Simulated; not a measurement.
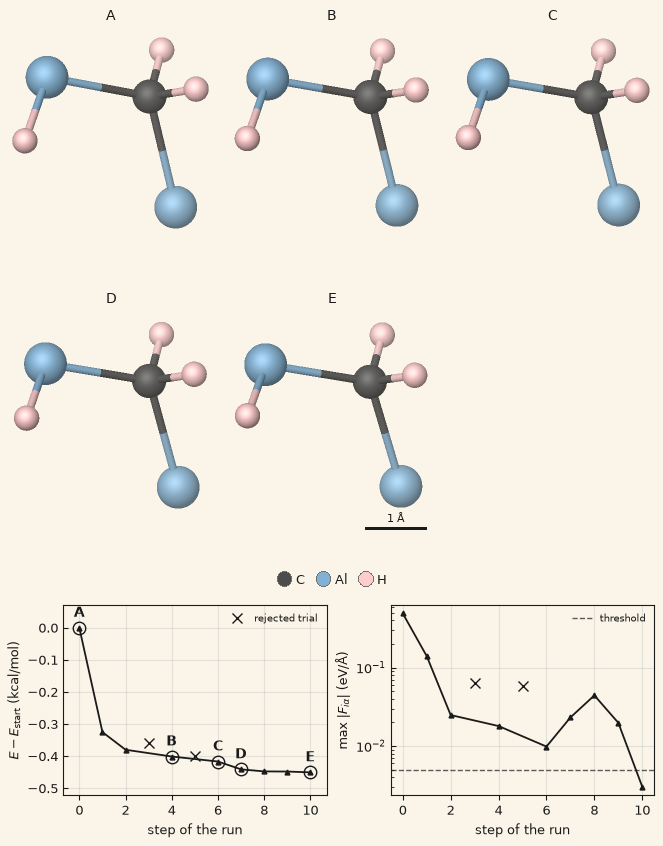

Frames of a relaxation of CH₃Al₂ (multiplicity 2), marked on the history of the run. The picture is a ball-and-stick view, seen from a free direction.

These are results of an electronic-structure code, UKS PBE0-D4/def2-TZVP, not measurements.

Input file:
```yaml
crystal:
  periodic: [false, false, false]
  atoms:
    - {symbol: C, position_ang: [-0.363253, -0.162785, -0.457372]}
    - {symbol: Al, position_ang: [0.650376, -1.866873, -0.734790]}
    - {symbol: Al, position_ang: [-0.277195, 0.761280, 1.277115]}
    - {symbol: H, position_ang: [-1.407040, -0.261554, -0.833642]}
    - {symbol: H, position_ang: [0.183926, 0.537448, -1.145904]}
    - {symbol: H, position_ang: [1.213186, 0.992484, 1.894593]}
basis:
  gaussian: {orbitals: def2-TZVP}
magnetization: {spin_polarized: true, initial_magnetization: 1}
hamiltonian: {xc: pbe0, dispersion: d4}
relax: {f_tol: 0.005, max_steps: 200}
```

Run as
```bash
dft run in.yaml --threads 2 --pin off --events-out ev --progress --plain --max-ram 4352MiB
```

**What happens along the run?**

The energy falls by 0.45 kcal/mol in 8 accepted moves (10 points after the start). The largest force component goes from 0.49 to 0.003 eV/Å. The line search rejected the trial steps at points 3, 5 of the run, counted from 0. H6 moves most after the best rigid fit: 0.16 Å. Largest moves by element: H 0.16 Å, Al 0.14 Å, C 0.05 Å. Some distances before and after: C1–Al3 1.967 → 1.944 Å, C1–Al2 2.002 → 1.981 Å, Al3–H6 1.630 → 1.611 Å, C1–H5 1.124 → 1.107 Å. Bond angles that change, for instance: Al2–C1–H4 110.6° → 106.4°, Al2–C1–Al3 120.0° → 122.6°. From step 0 to 4: H6 moves most (0.05 Å), energy −0.40 kcal/mol. From step 4 to 6: Al and H atoms move most (0.02 Å), energy −0.02 kcal/mol. From step 6 to 7: H6 moves most (0.05 Å), energy −0.02 kcal/mol. From step 7 to 10: Al2 moves most (0.05 Å), energy −0.01 kcal/mol.

Run time: the PBE0-D4/def2-TZVP run behind this (6 atoms in its input) took 38 s of wall time on 2 threads of Arm Neoverse V2. The host was shared, so the time is rough. The program was a development build.
